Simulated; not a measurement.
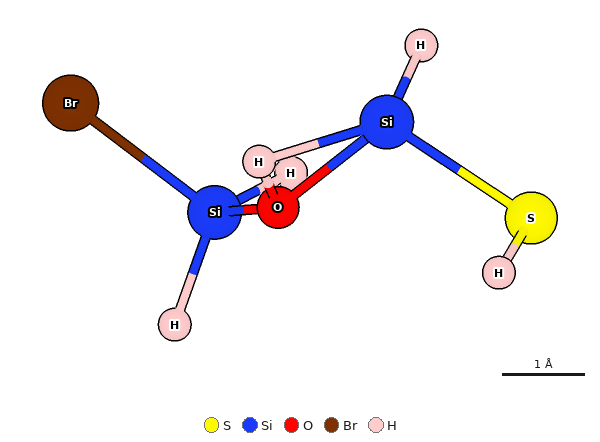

*The structure as given in the input (ball-and-stick view, seen at a tilt).*

Bond lengths as drawn: Br–Si 2.22 Å, H–O 1.25 Å, H–S 1.35 Å, H–Si 1.48 to 1.65 Å, O–Si 1.68 to 1.93 Å and S–Si 2.14 Å.

Run report: Si₂H₅SBrO, molecular dynamics (part 1 of 5)

Si₂H₅SBrO, computed with RKS PBE0/def2-SVP.

It belongs to a series of runs on one base structure; here: dynamics from the highest image of the converged band.

## The input
```yaml
crystal:
  periodic: [false, false, false]
  atoms:
    - { symbol: S, position_ang: [-0.633508, -2.863224, -0.719755] }
    - { symbol: Si, position_ang: [-1.005359, -1.175092, 0.539011] }
    - { symbol: O, position_ang: [-0.23617, 0.388394, -0.298787] }
    - { symbol: Si, position_ang: [1.045424, 1.454063, -0.096722] }
    - { symbol: Br, position_ang: [0.445587, 3.08156, 1.290461] }
    - { symbol: H, position_ang: [-1.685422, -2.649919, -1.540604] }
    - { symbol: H, position_ang: [0.002335, -1.435345, 1.622999] }
    - { symbol: H, position_ang: [-1.417528, 0.358223, 0.09367] }
    - { symbol: H, position_ang: [2.18049, 0.711415, 0.511228] }
    - { symbol: H, position_ang: [1.387248, 2.078925, -1.398503] }
basis:
  gaussian: { orbitals: def2-SVP }
hamiltonian:
  xc: pbe0
md:
  timestep: 0.5
  n_steps: 200
  ensemble: nve
  temperature: 300.0
  initial_velocities: maxwell_boltzmann
  seed: 8398
```

Launch command:
```bash
dft run input.yaml --threads 2 --pin off --max-ram 3072MiB --backend cpu --events-out ev --progress --plain --runs-dir out
```

## Output
```
Engine: dft, aarch64-unknown-linux-gnu
Functional definition: PBE0
  parameter a = 0.25
  parameter kappa = 0.804
  parameter beta = 0.06672455060314922
  exchange = (1 - a)*pbe_x(kappa = kappa, mu = beta*pi^2/3) + a*exact_x
  correlation = pbe_c(beta = beta)
1262 factors; integrals over basis functions are off by at most 4.1e-4 eV
mean field evaluation 1: about -98723.6055 eV, gradient 4.4e1 eV
mean field evaluation 2: about -98710.6253 eV, gradient 9.1e1 eV
mean field evaluation 4: about -98727.1169 eV, gradient 4.0e0 eV
mean field evaluation 8: about -98727.1731 eV, gradient 1.3e-1 eV
mean field evaluation 16: about -98727.1731 eV, gradient 3.1e-5 eV
mean field -98727.17311972 eV, -3628.1566924681 hartree, gradient 3.1e-5 eV, S^2 0.000000; 0 other end points of the search recorded, 0 dependent functions left out
the calculation of the forces begins
reference -98727.17314937 eV, -3628.1566935580 hartree; 46, 46 occupied and 79, 79 virtual orbitals, 1262 factors
md step     0: t =     0.00 fs  T =   300.0 K  F+E_penalty+E_count = -98727.17311972 eV  E_kin = 0.310224 eV  conserved = -98726.86289572 eV  (27 SCF iters)
these checks for a lower state are left out or cut short: starts, cluster_reference, orbital_swaps, neighbouring_geometries, increment
1262 factors; integrals over basis functions are off by at most 4.1e-4 eV
mean field -98727.17103309 eV, -3628.1566157861 hartree, gradient 8.2e-5 eV, S^2 0.000000; 0 other end points of the search recorded, 0 dependent functions left out
the calculation of the forces begins
reference -98727.17106276 eV, -3628.1566168763 hartree; 46, 46 occupied and 79, 79 virtual orbitals, 1262 factors
md step     1: t =     0.50 fs  T =   298.0 K  F+E_penalty+E_count = -98727.17103309 eV  E_kin = 0.308164 eV  conserved = -98726.86286941 eV  (26 SCF iters)
[... from here on the SCF iterations and repeated set-up lines of each step are left out, up to the last step ...]
md step     2: t =     1.00 fs  T =   292.6 K  F+E_penalty+E_count = -98727.16538170 eV  E_kin = 0.302568 eV  conserved = -98726.86281360 eV  (26 SCF iters)
md step     3: t =     1.50 fs  T =   284.6 K  F+E_penalty+E_count = -98727.15701835 eV  E_kin = 0.294277 eV  conserved = -98726.86274123 eV  (27 SCF iters)
md step     4: t =     2.00 fs  T =   275.0 K  F+E_penalty+E_count = -98727.14706621 eV  E_kin = 0.284399 eV  conserved = -98726.86266678 eV  (25 SCF iters)
md step     5: t =     2.50 fs  T =   265.1 K  F+E_penalty+E_count = -98727.13668811 eV  E_kin = 0.274084 eV  conserved = -98726.86260394 eV  (25 SCF iters)
md step     6: t =     3.00 fs  T =   255.6 K  F+E_penalty+E_count = -98727.12687211 eV  E_kin = 0.264309 eV  conserved = -98726.86256263 eV  (25 SCF iters)
md step     7: t =     3.50 fs  T =   247.3 K  F+E_penalty+E_count = -98727.11827024 eV  E_kin = 0.255722 eV  conserved = -98726.86254832 eV  (25 SCF iters)
md step     8: t =     4.00 fs  T =   240.4 K  F+E_penalty+E_count = -98727.11111021 eV  E_kin = 0.248549 eV  conserved = -98726.86256104 eV  (25 SCF iters)
md step     9: t =     4.50 fs  T =   234.6 K  F+E_penalty+E_count = -98727.10519362 eV  E_kin = 0.242598 eV  conserved = -98726.86259570 eV  (25 SCF iters)
md step    10: t =     5.00 fs  T =   229.5 K  F+E_penalty+E_count = -98727.09998073 eV  E_kin = 0.237339 eV  conserved = -98726.86264186 eV  (25 SCF iters)
md step    11: t =     5.50 fs  T =   224.4 K  F+E_penalty+E_count = -98727.09475523 eV  E_kin = 0.232069 eV  conserved = -98726.86268644 eV  (25 SCF iters)
md step    12: t =     6.00 fs  T =   218.7 K  F+E_penalty+E_count = -98727.08884051 eV  E_kin = 0.226127 eV  conserved = -98726.86271337 eV  (26 SCF iters)
md step    13: t =     6.50 fs  T =   211.9 K  F+E_penalty+E_count = -98727.08184007 eV  E_kin = 0.219130 eV  conserved = -98726.86270994 eV  (27 SCF iters)
md step    14: t =     7.00 fs  T =   204.2 K  F+E_penalty+E_count = -98727.07384052 eV  E_kin = 0.211172 eV  conserved = -98726.86266859 eV  (27 SCF iters)
md step    15: t =     7.50 fs  T =   196.2 K  F+E_penalty+E_count = -98727.06552712 eV  E_kin = 0.202937 eV  conserved = -98726.86258995 eV  (27 SCF iters)
md step    16: t =     8.00 fs  T =   189.2 K  F+E_penalty+E_count = -98727.05816408 eV  E_kin = 0.195679 eV  conserved = -98726.86248506 eV  (27 SCF iters)
md step    17: t =     8.50 fs  T =   184.8 K  F+E_penalty+E_count = -98727.05342182 eV  E_kin = 0.191050 eV  conserved = -98726.86237222 eV  (27 SCF iters)
md step    18: t =     9.00 fs  T =   184.5 K  F+E_penalty+E_count = -98727.05309305 eV  E_kin = 0.190822 eV  conserved = -98726.86227121 eV  (27 SCF iters)
md step    19: t =     9.50 fs  T =   190.1 K  F+E_penalty+E_count = -98727.05878955 eV  E_kin = 0.196593 eV  conserved = -98726.86219648 eV  (27 SCF iters)
md step    20: t =    10.00 fs  T =   202.7 K  F+E_penalty+E_count = -98727.07173080 eV  E_kin = 0.209582 eV  conserved = -98726.86214885 eV  (28 SCF iters)
md step    21: t =    10.50 fs  T =   223.0 K  F+E_penalty+E_count = -98727.09271913 eV  E_kin = 0.230600 eV  conserved = -98726.86211885 eV  (30 SCF iters)
md step    22: t =    11.00 fs  T =   251.6 K  F+E_penalty+E_count = -98727.12229726 eV  E_kin = 0.260208 eV  conserved = -98726.86208881 eV  (30 SCF iters)
md step    23: t =    11.50 fs  T =   289.1 K  F+E_penalty+E_count = -98727.16102708 eV  E_kin = 0.298985 eV  conserved = -98726.86204166 eV  (30 SCF iters)
md step    24: t =    12.00 fs  T =   336.3 K  F+E_penalty+E_count = -98727.20976708 eV  E_kin = 0.347799 eV  conserved = -98726.86196761 eV  (30 SCF iters)
md step    25: t =    12.50 fs  T =   394.5 K  F+E_penalty+E_count = -98727.26984211 eV  E_kin = 0.407974 eV  conserved = -98726.86186831 eV  (31 SCF iters)
md step    26: t =    13.00 fs  T =   465.4 K  F+E_penalty+E_count = -98727.34304163 eV  E_kin = 0.481286 eV  conserved = -98726.86175607 eV  (30 SCF iters)
md step    27: t =    13.50 fs  T =   551.0 K  F+E_penalty+E_count = -98727.43144449 eV  E_kin = 0.569791 eV  conserved = -98726.86165376 eV  (30 SCF iters)
md step    28: t =    14.00 fs  T =   653.2 K  F+E_penalty+E_count = -98727.53709542 eV  E_kin = 0.675507 eV  conserved = -98726.86158805 eV  (30 SCF iters)
md step    29: t =    14.50 fs  T =   773.6 K  F+E_penalty+E_count = -98727.66160130 eV  E_kin = 0.800014 eV  conserved = -98726.86158701 eV  (29 SCF iters)
md step    30: t =    15.00 fs  T =   912.9 K  F+E_penalty+E_count = -98727.80570345 eV  E_kin = 0.944030 eV  conserved = -98726.86167386 eV  (30 SCF iters)
md step    31: t =    15.50 fs  T =  1070.5 K  F+E_penalty+E_count = -98727.96889736 eV  E_kin = 1.107030 eV  conserved = -98726.86186709 eV  (30 SCF iters)
md step    32: t =    16.00 fs  T =  1244.6 K  F+E_penalty+E_count = -98728.14914223 eV  E_kin = 1.286967 eV  conserved = -98726.86217515 eV  (30 SCF iters)
md step    33: t =    16.50 fs  T =  1431.3 K  F+E_penalty+E_count = -98728.34271801 eV  E_kin = 1.480124 eV  conserved = -98726.86259430 eV  (30 SCF iters)
md step    34: t =    17.00 fs  T =  1625.7 K  F+E_penalty+E_count = -98728.54426100 eV  E_kin = 1.681150 eV  conserved = -98726.86311108 eV  (29 SCF iters)
md step    35: t =    17.50 fs  T =  1821.2 K  F+E_penalty+E_count = -98728.74699017 eV  E_kin = 1.883295 eV  conserved = -98726.86369529 eV  (30 SCF iters)
md step    36: t =    18.00 fs  T =  2010.3 K  F+E_penalty+E_count = -98728.94316608 eV  E_kin = 2.078859 eV  conserved = -98726.86430711 eV  (28 SCF iters)
md step    37: t =    18.50 fs  T =  2185.4 K  F+E_penalty+E_count = -98729.12473795 eV  E_kin = 2.259847 eV  conserved = -98726.86489129 eV  (26 SCF iters)
md step    38: t =    19.00 fs  T =  2339.1 K  F+E_penalty+E_count = -98729.28417079 eV  E_kin = 2.418785 eV  conserved = -98726.86538608 eV  (26 SCF iters)
md step    39: t =    19.50 fs  T =  2465.6 K  F+E_penalty+E_count = -98729.41533034 eV  E_kin = 2.549593 eV  conserved = -98726.86573736 eV  (25 SCF iters)
md step    40: t =    20.00 fs  T =  2561.0 K  F+E_penalty+E_count = -98729.51422017 eV  E_kin = 2.648308 eV  conserved = -98726.86591220 eV  (27 SCF iters)
md step    41: t =    20.50 fs  T =  2624.0 K  F+E_penalty+E_count = -98729.57936852 eV  E_kin = 2.713457 eV  conserved = -98726.86591184 eV  (26 SCF iters)
md step    42: t =    21.00 fs  T =  2655.5 K  F+E_penalty+E_count = -98729.61172912 eV  E_kin = 2.745960 eV  conserved = -98726.86576915 eV  (26 SCF iters)
md step    43: t =    21.50 fs  T =  2658.0 K  F+E_penalty+E_count = -98729.61415199 eV  E_kin = 2.748618 eV  conserved = -98726.86553382 eV  (26 SCF iters)
md step    44: t =    22.00 fs  T =  2635.6 K  F+E_penalty+E_count = -98729.59063328 eV  E_kin = 2.725377 eV  conserved = -98726.86525656 eV  (30 SCF iters)
md step    45: t =    22.50 fs  T =  2592.3 K  F+E_penalty+E_count = -98729.54558380 eV  E_kin = 2.680609 eV  conserved = -98726.86497449 eV  (29 SCF iters)
md step    46: t =    23.00 fs  T =  2532.3 K  F+E_penalty+E_count = -98729.48331347 eV  E_kin = 2.618606 eV  conserved = -98726.86470736 eV  (29 SCF iters)
md step    47: t =    23.50 fs  T =  2459.5 K  F+E_penalty+E_count = -98729.40778538 eV  E_kin = 2.543324 eV  conserved = -98726.86446153 eV  (29 SCF iters)
md step    48: t =    24.00 fs  T =  2377.3 K  F+E_penalty+E_count = -98729.32257151 eV  E_kin = 2.458338 eV  conserved = -98726.86423395 eV  (29 SCF iters)
md step    49: t =    24.50 fs  T =  2288.9 K  F+E_penalty+E_count = -98729.23091627 eV  E_kin = 2.366893 eV  conserved = -98726.86402360 eV  (29 SCF iters)
md step    50: t =    25.00 fs  T =  2197.1 K  F+E_penalty+E_count = -98729.13579130 eV  E_kin = 2.271959 eV  conserved = -98726.86383271 eV  (29 SCF iters)
md step    51: t =    25.50 fs  T =  2104.5 K  F+E_penalty+E_count = -98729.03989834 eV  E_kin = 2.176233 eV  conserved = -98726.86366499 eV  (29 SCF iters)
md step    52: t =    26.00 fs  T =  2013.5 K  F+E_penalty+E_count = -98728.94562865 eV  E_kin = 2.082105 eV  conserved = -98726.86352369 eV  (29 SCF iters)
md step    53: t =    26.50 fs  T =  1926.0 K  F+E_penalty+E_count = -98728.85500295 eV  E_kin = 1.991590 eV  conserved = -98726.86341247 eV  (29 SCF iters)
md step    54: t =    27.00 fs  T =  1843.5 K  F+E_penalty+E_count = -98728.76961676 eV  E_kin = 1.906283 eV  conserved = -98726.86333385 eV  (29 SCF iters)
md step    55: t =    27.50 fs  T =  1767.1 K  F+E_penalty+E_count = -98728.69061240 eV  E_kin = 1.827326 eV  conserved = -98726.86328644 eV  (29 SCF iters)
md step    56: t =    28.00 fs  T =  1697.6 K  F+E_penalty+E_count = -98728.61869309 eV  E_kin = 1.755427 eV  conserved = -98726.86326607 eV  (29 SCF iters)
md step    57: t =    28.50 fs  T =  1635.2 K  F+E_penalty+E_count = -98728.55417736 eV  E_kin = 1.690910 eV  conserved = -98726.86326724 eV  (29 SCF iters)
md step    58: t =    29.00 fs  T =  1579.9 K  F+E_penalty+E_count = -98728.49707919 eV  E_kin = 1.633795 eV  conserved = -98726.86328463 eV  (30 SCF iters)
md step    59: t =    29.50 fs  T =  1531.7 K  F+E_penalty+E_count = -98728.44719191 eV  E_kin = 1.583878 eV  conserved = -98726.86331400 eV  (26 SCF iters)
md step    60: t =    30.00 fs  T =  1490.0 K  F+E_penalty+E_count = -98728.40415618 eV  E_kin = 1.540802 eV  conserved = -98726.86335429 eV  (30 SCF iters)
md step    61: t =    30.50 fs  T =  1454.5 K  F+E_penalty+E_count = -98728.36748109 eV  E_kin = 1.504071 eV  conserved = -98726.86341045 eV  (30 SCF iters)
md step    62: t =    31.00 fs  T =  1424.4 K  F+E_penalty+E_count = -98728.33648084 eV  E_kin = 1.472985 eV  conserved = -98726.86349610 eV  (30 SCF iters)
md step    63: t =    31.50 fs  T =  1398.8 K  F+E_penalty+E_count = -98728.31008997 eV  E_kin = 1.446454 eV  conserved = -98726.86363595 eV  (30 SCF iters)
md step    64: t =    32.00 fs  T =  1375.8 K  F+E_penalty+E_count = -98728.28652538 eV  E_kin = 1.422660 eV  conserved = -98726.86386565 eV  (30 SCF iters)
md step    65: t =    32.50 fs  T =  1352.5 K  F+E_penalty+E_count = -98728.26280869 eV  E_kin = 1.398586 eV  conserved = -98726.86422247 eV  (30 SCF iters)
md step    66: t =    33.00 fs  T =  1324.4 K  F+E_penalty+E_count = -98728.23429291 eV  E_kin = 1.369565 eV  conserved = -98726.86472756 eV  (30 SCF iters)
md step    67: t =    33.50 fs  T =  1285.4 K  F+E_penalty+E_count = -98728.19450221 eV  E_kin = 1.329155 eV  conserved = -98726.86534689 eV  (30 SCF iters)
md step    68: t =    34.00 fs  T =  1228.1 K  F+E_penalty+E_count = -98728.13585544 eV  E_kin = 1.269918 eV  conserved = -98726.86593786 eV  (30 SCF iters)
md step    69: t =    34.50 fs  T =  1146.7 K  F+E_penalty+E_count = -98728.05199556 eV  E_kin = 1.185778 eV  conserved = -98726.86621765 eV  (30 SCF iters)
md step    70: t =    35.00 fs  T =  1040.8 K  F+E_penalty+E_count = -98727.94208139 eV  E_kin = 1.076271 eV  conserved = -98726.86581088 eV  (30 SCF iters)
md step    71: t =    35.50 fs  T =   920.3 K  F+E_penalty+E_count = -98727.81615255 eV  E_kin = 0.951711 eV  conserved = -98726.86444180 eV  (29 SCF iters)
md step    72: t =    36.00 fs  T =   808.7 K  F+E_penalty+E_count = -98727.69851930 eV  E_kin = 0.836242 eV  conserved = -98726.86227728 eV  (29 SCF iters)
md step    73: t =    36.50 fs  T =   739.1 K  F+E_penalty+E_count = -98727.62439073 eV  E_kin = 0.764258 eV  conserved = -98726.86013225 eV  (29 SCF iters)
md step    74: t =    37.00 fs  T =   742.7 K  F+E_penalty+E_count = -98727.62721219 eV  E_kin = 0.768045 eV  conserved = -98726.85916713 eV  (29 SCF iters)
md step    75: t =    37.50 fs  T =   833.1 K  F+E_penalty+E_count = -98727.72158518 eV  E_kin = 0.861507 eV  conserved = -98726.86007770 eV  (29 SCF iters)
md step    76: t =    38.00 fs  T =   997.0 K  F+E_penalty+E_count = -98727.89343340 eV  E_kin = 1.030957 eV  conserved = -98726.86247670 eV  (29 SCF iters)
md step    77: t =    38.50 fs  T =  1199.7 K  F+E_penalty+E_count = -98728.10576628 eV  E_kin = 1.240572 eV  conserved = -98726.86519454 eV  (26 SCF iters)
md step    78: t =    39.00 fs  T =  1400.8 K  F+E_penalty+E_count = -98728.31573983 eV  E_kin = 1.448570 eV  conserved = -98726.86717006 eV  (29 SCF iters)
md step    79: t =    39.50 fs  T =  1569.2 K  F+E_penalty+E_count = -98728.49064954 eV  E_kin = 1.622661 eV  conserved = -98726.86798886 eV  (29 SCF iters)
md step    80: t =    40.00 fs  T =  1689.3 K  F+E_penalty+E_count = -98728.61467019 eV  E_kin = 1.746824 eV  conserved = -98726.86784622 eV  (29 SCF iters)
md step    81: t =    40.50 fs  T =  1759.6 K  F+E_penalty+E_count = -98728.68670354 eV  E_kin = 1.819538 eV  conserved = -98726.86716507 eV  (29 SCF iters)
md step    82: t =    41.00 fs  T =  1787.2 K  F+E_penalty+E_count = -98728.71442852 eV  E_kin = 1.848109 eV  conserved = -98726.86631993 eV  (29 SCF iters)
md step    83: t =    41.50 fs  T =  1782.5 K  F+E_penalty+E_count = -98728.70873767 eV  E_kin = 1.843202 eV  conserved = -98726.86553553 eV  (29 SCF iters)
md step    84: t =    42.00 fs  T =  1755.5 K  F+E_penalty+E_count = -98728.68025158 eV  E_kin = 1.815356 eV  conserved = -98726.86489533 eV  (29 SCF iters)
md step    85: t =    42.50 fs  T =  1715.0 K  F+E_penalty+E_count = -98728.63786180 eV  E_kin = 1.773459 eV  conserved = -98726.86440267 eV  (29 SCF iters)
md step    86: t =    43.00 fs  T =  1667.7 K  F+E_penalty+E_count = -98728.58853404 eV  E_kin = 1.724511 eV  conserved = -98726.86402329 eV  (29 SCF iters)
md step    87: t =    43.50 fs  T =  1618.8 K  F+E_penalty+E_count = -98728.53772024 eV  E_kin = 1.674006 eV  conserved = -98726.86371460 eV  (29 SCF iters)
md step    88: t =    44.00 fs  T =  1572.9 K  F+E_penalty+E_count = -98728.48993000 eV  E_kin = 1.626486 eV  conserved = -98726.86344393 eV  (29 SCF iters)
md step    89: t =    44.50 fs  T =  1533.7 K  F+E_penalty+E_count = -98728.44919132 eV  E_kin = 1.585999 eV  conserved = -98726.86319275 eV  (29 SCF iters)
md step    90: t =    45.00 fs  T =  1505.0 K  F+E_penalty+E_count = -98728.41929459 eV  E_kin = 1.556333 eV  conserved = -98726.86296149 eV  (29 SCF iters)
md step    91: t =    45.50 fs  T =  1490.2 K  F+E_penalty+E_count = -98728.40377407 eV  E_kin = 1.541010 eV  conserved = -98726.86276367 eV  (29 SCF iters)
md step    92: t =    46.00 fs  T =  1492.2 K  F+E_penalty+E_count = -98728.40568246 eV  E_kin = 1.543063 eV  conserved = -98726.86261987 eV  (29 SCF iters)
md step    93: t =    46.50 fs  T =  1513.1 K  F+E_penalty+E_count = -98728.42726488 eV  E_kin = 1.564716 eV  conserved = -98726.86254879 eV  (29 SCF iters)
md step    94: t =    47.00 fs  T =  1554.1 K  F+E_penalty+E_count = -98728.46966550 eV  E_kin = 1.607105 eV  conserved = -98726.86256008 eV  (29 SCF iters)
md step    95: t =    47.50 fs  T =  1615.1 K  F+E_penalty+E_count = -98728.53276738 eV  E_kin = 1.670114 eV  conserved = -98726.86265313 eV  (26 SCF iters)
md step    96: t =    48.00 fs  T =  1694.6 K  F+E_penalty+E_count = -98728.61519578 eV  E_kin = 1.752375 eV  conserved = -98726.86282033 eV  (29 SCF iters)
md step    97: t =    48.50 fs  T =  1790.4 K  F+E_penalty+E_count = -98728.71444893 eV  E_kin = 1.851400 eV  conserved = -98726.86304928 eV  (29 SCF iters)
md step    98: t =    49.00 fs  T =  1899.0 K  F+E_penalty+E_count = -98728.82709540 eV  E_kin = 1.963767 eV  conserved = -98726.86332867 eV  (29 SCF iters)
md step    99: t =    49.50 fs  T =  2016.6 K  F+E_penalty+E_count = -98728.94896186 eV  E_kin = 2.085310 eV  conserved = -98726.86365163 eV  (29 SCF iters)
md step   100: t =    50.00 fs  T =  2138.4 K  F+E_penalty+E_count = -98729.07525926 eV  E_kin = 2.211243 eV  conserved = -98726.86401656 eV  (29 SCF iters)
md step   101: t =    50.50 fs  T =  2259.2 K  F+E_penalty+E_count = -98729.20061749 eV  E_kin = 2.336188 eV  conserved = -98726.86442939 eV  (29 SCF iters)
md step   102: t =    51.00 fs  T =  2373.2 K  F+E_penalty+E_count = -98729.31900733 eV  E_kin = 2.454106 eV  conserved = -98726.86490127 eV  (28 SCF iters)
md step   103: t =    51.50 fs  T =  2473.8 K  F+E_penalty+E_count = -98729.42357786 eV  E_kin = 2.558134 eV  conserved = -98726.86544344 eV  (28 SCF iters)
md step   104: t =    52.00 fs  T =  2553.4 K  F+E_penalty+E_count = -98729.50649220 eV  E_kin = 2.640434 eV  conserved = -98726.86605847 eV  (28 SCF iters)
md step   105: t =    52.50 fs  T =  2603.5 K  F+E_penalty+E_count = -98729.55890693 eV  E_kin = 2.692189 eV  conserved = -98726.86671815 eV  (29 SCF iters)
md step   106: t =    53.00 fs  T =  2614.9 K  F+E_penalty+E_count = -98729.57136428 eV  E_kin = 2.704015 eV  conserved = -98726.86734943 eV  (28 SCF iters)
md step   107: t =    53.50 fs  T =  2579.1 K  F+E_penalty+E_count = -98729.53486430 eV  E_kin = 2.667044 eV  conserved = -98726.86782051 eV  (28 SCF iters)
md step   108: t =    54.00 fs  T =  2490.0 K  F+E_penalty+E_count = -98729.44282693 eV  E_kin = 2.574886 eV  conserved = -98726.86794046 eV  (28 SCF iters)
md step   109: t =    54.50 fs  T =  2346.4 K  F+E_penalty+E_count = -98729.29389281 eV  E_kin = 2.426389 eV  conserved = -98726.86750384 eV  (28 SCF iters)
md step   110: t =    55.00 fs  T =  2155.0 K  F+E_penalty+E_count = -98729.09486305 eV  E_kin = 2.228459 eV  conserved = -98726.86640444 eV  (28 SCF iters)
md step   111: t =    55.50 fs  T =  1931.6 K  F+E_penalty+E_count = -98728.86218742 eV  E_kin = 1.997428 eV  conserved = -98726.86475929 eV  (28 SCF iters)
```

Timing: the PBE0/def2-SVP dynamics run behind this (10 atoms in its input) took 16 min of wall time on 2 threads of Arm Neoverse V1, with a peak memory of 0.33 GiB. The host was shared, so the time is rough. The program was a development build.
